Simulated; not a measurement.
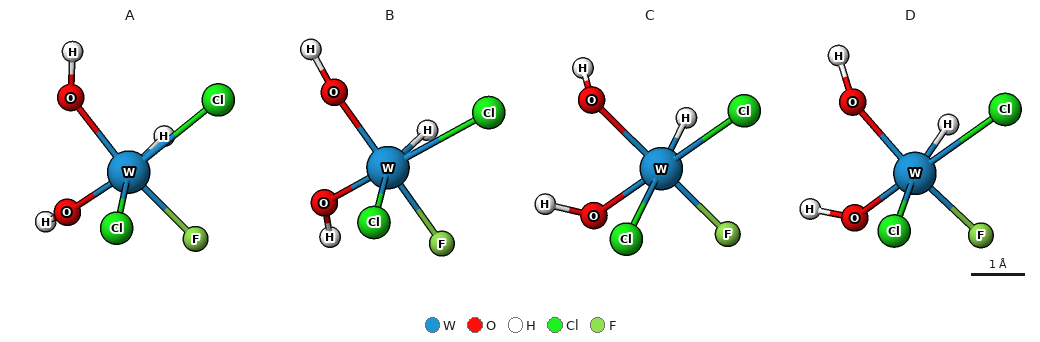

4 geometries from one relaxation of WH3O2Cl2F, in shuffled order. A ball-and-stick model, seen at a tilt.

The run prepares the start of a later molecular dynamics calculation, from a guessed geometry.

Computed with RHF/def2-SVP. (no spin polarisation; force threshold 0.02 eV/Å; at most 40 steps)

Q: Order the frames from highest to lowest energy.

A: C, D, A, B. They are steps 0, 6, 13, 28, at +34.0 kcal/mol, +4.15 kcal/mol, +1.15 kcal/mol relative to the last. Over 23 accepted moves (28 points after the start) the energy falls by 34.0 kcal/mol. Largest force component: 3.5 eV/Å at the start, 0.016 eV/Å at the end. The line search rejected the trial steps at points 5, 15, 20, 22, 26 of the run, counted from 0. The atom that moves furthest after the best rigid fit is an H atom (1.43 Å). By element the largest moves are H 1.43 Å, F 0.53 Å, Cl 0.51 Å, O 0.31 Å, W 0.28 Å. Among the contacts that change: O–W 1.940 → 1.798 Å, O–W 1.940 → 1.848 Å, H–O 1.010 → 0.945 Å, H–W 1.720 → 1.677 Å. Among the angles between lasting bonds that change: W–O–H 109.5° → 172.4°, W–O–H 109.5° → 130.0°, Cl–W–H 180.0° → 159.5°. The run took 89 s on 2 threads of Arm Neoverse V1, on a shared host, peak memory 0.3 GiB.

Limits of the set-up: Hartree-Fock leaves out electron correlation.
